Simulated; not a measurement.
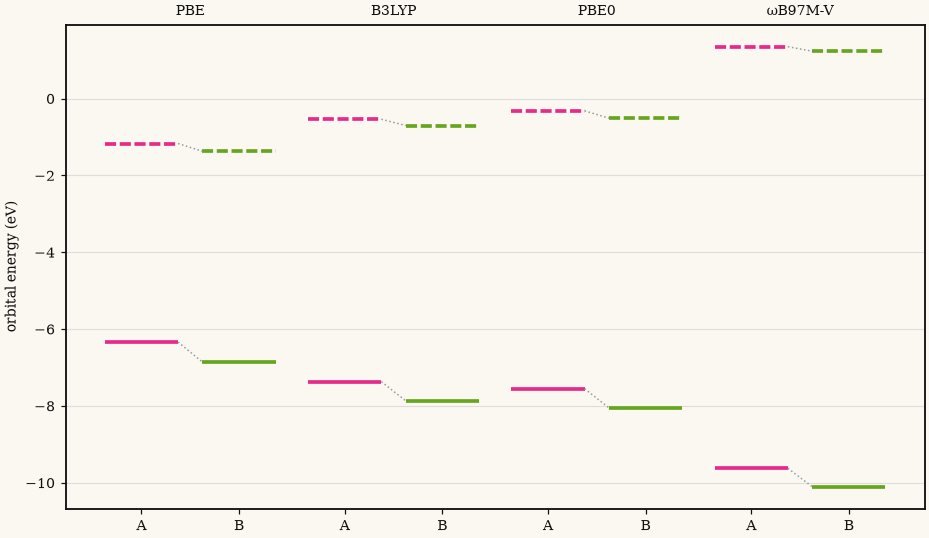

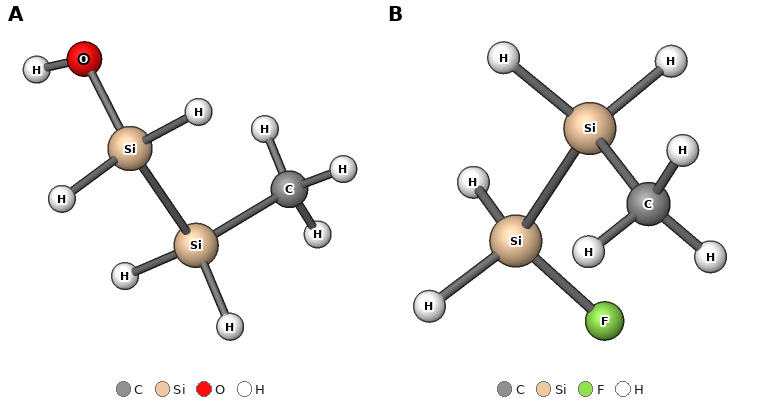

One change: A, CH₈OSi₂ (SMILES C[SiH2][SiH2]O), becomes B, CH₇FSi₂ (SMILES C[SiH2][SiH2]F). OH on Si is replaced by F. HOMO (solid) and LUMO (dashed) computed in def2-TZVPP at PBE0-D4/def2-TZVP geometries, both minima by their frequencies, gas phase. Empty levels above zero depend strongly on the basis.

What does the change do to HOMO and LUMO?

PBE: the HOMO falls by 0.52 eV, the LUMO falls by 0.20 eV, and the separation goes from 5.17 to 5.49 eV. B3LYP: the HOMO falls by 0.50 eV, the LUMO falls by 0.16 eV, and the separation goes from 6.83 to 7.16 eV. PBE0: the HOMO falls by 0.50 eV, the LUMO falls by 0.19 eV, and the separation goes from 7.23 to 7.54 eV. ωB97M-V: the HOMO falls by 0.48 eV, the LUMO falls by 0.12 eV, and the separation goes from 10.97 to 11.34 eV.

Do the functionals agree on the effect?

They agree on the direction for both levels; the HOMO shift lies between −0.52 and −0.48 eV and the LUMO shift between −0.20 and −0.12 eV, while the separations themselves differ by up to 5.9 eV between functionals.

Known limits of this run: one conformer of each flexible molecule.
